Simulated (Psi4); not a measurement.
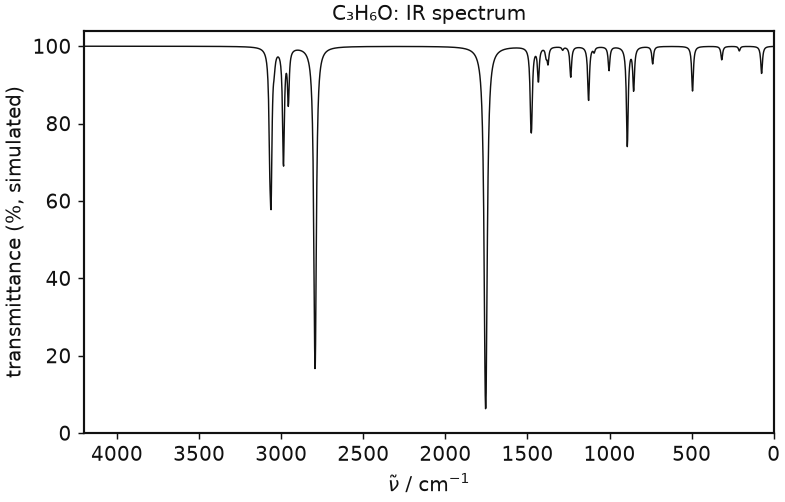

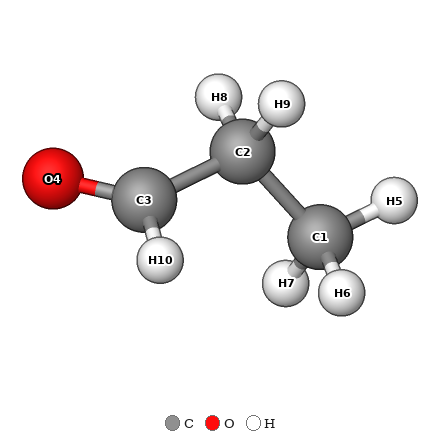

Infrared spectrum of C₃H₆O, SMILES CCC=O. Unscaled harmonic wavenumbers and double-harmonic intensities, PBE/6-31+G(d) in Psi4 1.11, at a geometry relaxed at this level, isolated molecule. Lorentzian lines of 12 cm⁻¹ full width. Close modes add up in the curve.

Question: Which is the highest mode?

Answer: 3068.9 cm⁻¹ (17.8 km/mol).

Question: Which lines are the most intense?

Answer: 1754.4 cm⁻¹ (207.9 km/mol), 2793.5 cm⁻¹ (134.8 km/mol) and 3061.7 cm⁻¹ (32.8 km/mol).

Question: List the modes.

Answer:
```tsv
cm⁻¹	km/mol
73.8	5.5
209.7	0.9
316.5	2.6
494.5	9.1
737.3	3.4
853.2	8.7
891.8	22.0
1003.2	4.7
1094.0	0.9
1127.7	11.3
1236.4	6.1
1285.4	0.6
1374.8	3.1
1386.1	1.6
1433.4	6.8
1474.5	11.5
1479.5	10.2
1754.4	207.9
2793.5	134.8
2956.3	11.1
2986.0	26.9
3042.4	2.2
3061.7	32.8
3068.9	17.8
```

Known limits of this run: double-zeta basis; one conformer of a flexible molecule.

Timing: the Psi4 run behind this (10 atoms in its input) took 7 min of wall time on one thread of Intel Xeon 6975P-C (Granite Rapids). The host was shared with other jobs, which can slow a run.
